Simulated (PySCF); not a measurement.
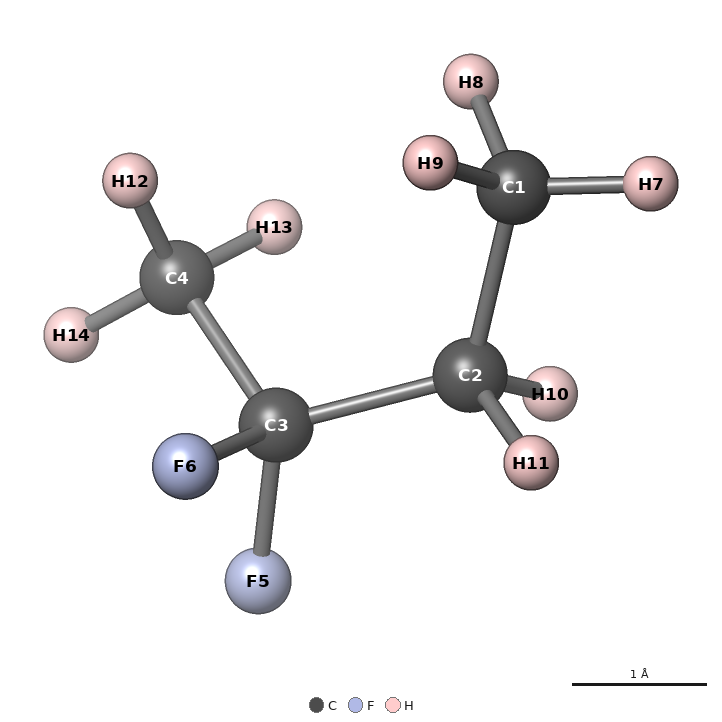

Orthographic view. Distant atoms are faded towards the background colour. Geometry: a frame of a GFN2-xTB molecular-dynamics simulation, not a minimum.

Write a MOL file (V2000) with the atoms in numerical order, bonds sorted by atom number with the orders drawn, and coordinates in the frame of the picture: x right, y up, z towards the viewer, origin at the mean position.

```
C4H8F2
                    3D

 14 13  0  0  0  0  0  0  0  0999 V2000
    1.1800    0.9200    0.7600 C   0  0  0  0  0  0  0  0  0  0  0  0
    0.8500   -0.4900    0.1700 C   0  0  0  0  0  0  0  0  0  0  0  0
   -0.6000   -0.8600   -0.1100 C   0  0  0  0  0  0  0  0  0  0  0  0
   -1.3500    0.2400   -0.8700 C   0  0  0  0  0  0  0  0  0  0  0  0
   -0.7400   -2.0300   -0.7400 F   0  0  0  0  0  0  0  0  0  0  0  0
   -1.2800   -1.1700    1.1000 F   0  0  0  0  0  0  0  0  0  0  0  0
    2.2100    0.9500    1.0100 H   0  0  0  0  0  0  0  0  0  0  0  0
    0.8600    1.7100    0.0400 H   0  0  0  0  0  0  0  0  0  0  0  0
    0.5500    1.1000    1.6400 H   0  0  0  0  0  0  0  0  0  0  0  0
    1.4500   -0.6300   -0.7500 H   0  0  0  0  0  0  0  0  0  0  0  0
    1.3100   -1.1500    0.9300 H   0  0  0  0  0  0  0  0  0  0  0  0
   -1.7000    0.9700   -0.1500 H   0  0  0  0  0  0  0  0  0  0  0  0
   -0.6100    0.6200   -1.5500 H   0  0  0  0  0  0  0  0  0  0  0  0
   -2.1400   -0.1900   -1.4800 H   0  0  0  0  0  0  0  0  0  0  0  0
  1  2  1  0
  1  7  1  0
  1  8  1  0
  1  9  1  0
  2  3  1  0
  2 10  1  0
  2 11  1  0
  3  4  1  0
  3  5  1  0
  3  6  1  0
  4 12  1  0
  4 13  1  0
  4 14  1  0
M  END
```

Run time: the PBE0/pcSseg-1 NMR shielding run behind this (14 atoms in its input) took 33 s on one thread (processor not recorded).
